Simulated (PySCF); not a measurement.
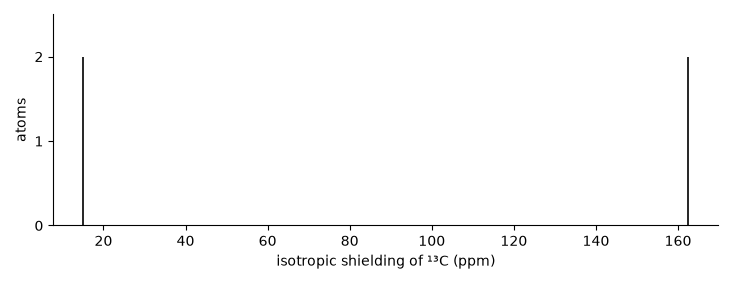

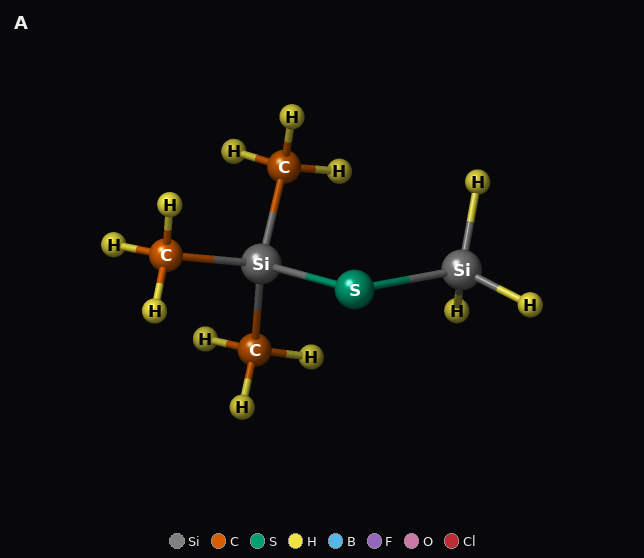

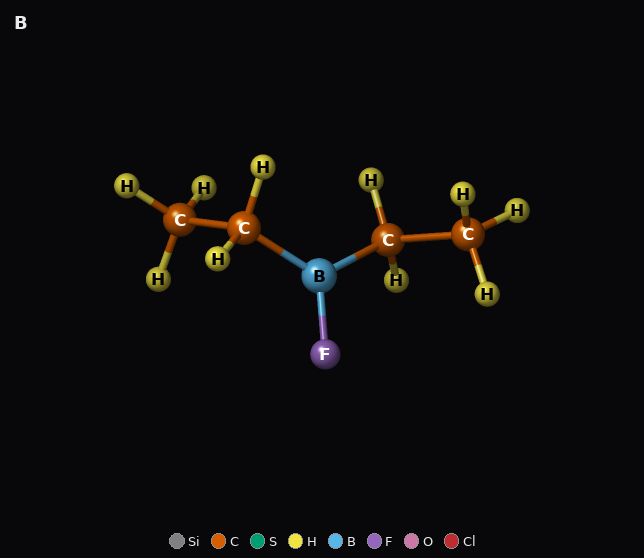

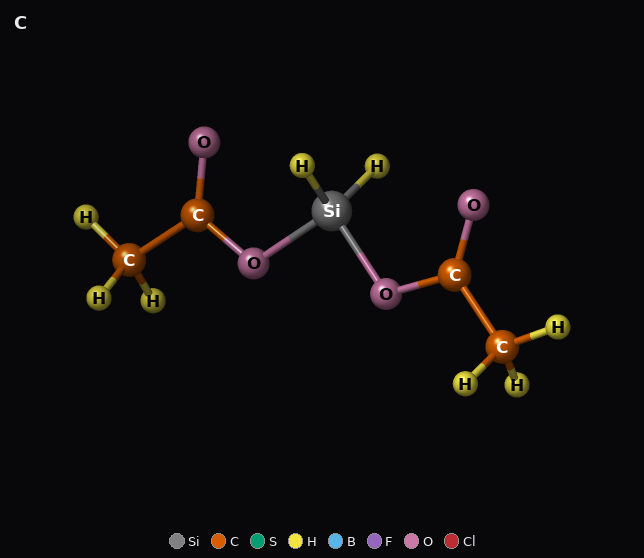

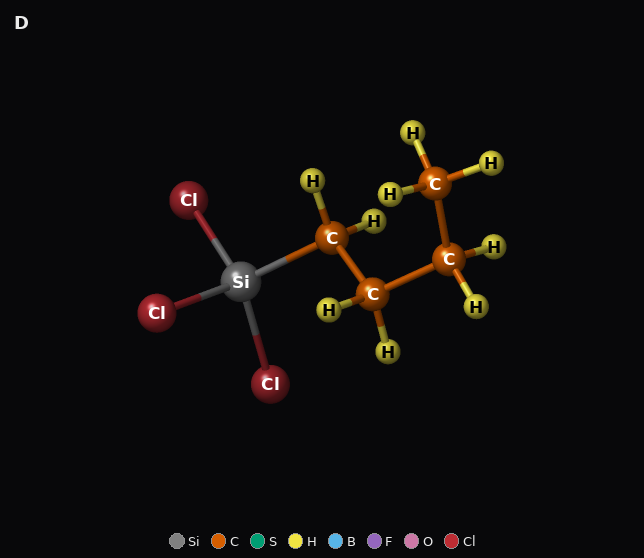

The sticks are computed shieldings of one of the molecules, for one fixed geometry (PBE0-D3(BJ)/def2-SVP) with near-equal lines merged to their mean. Low shielding means a high chemical shift. Method: GIAO KT2/pcSseg-1 NMR shielding, non-relativistic, gas phase (PySCF 2.14.0).

Which molecule gives this pattern?

C, `CC(=O)O[SiH2]OC(C)=O`. Its 4 C atoms give lines at 15.1 (2 atoms), 162.4 (2 atoms) ppm.

Run times: 4 timed runs behind this (KT2/pcSseg-1 NMR shielding; inputs of 16 to 18 atoms) needed 30 to 39 s of wall time each, on one thread of various Arm Neoverse processors. The hosts were shared, so the times are rough.
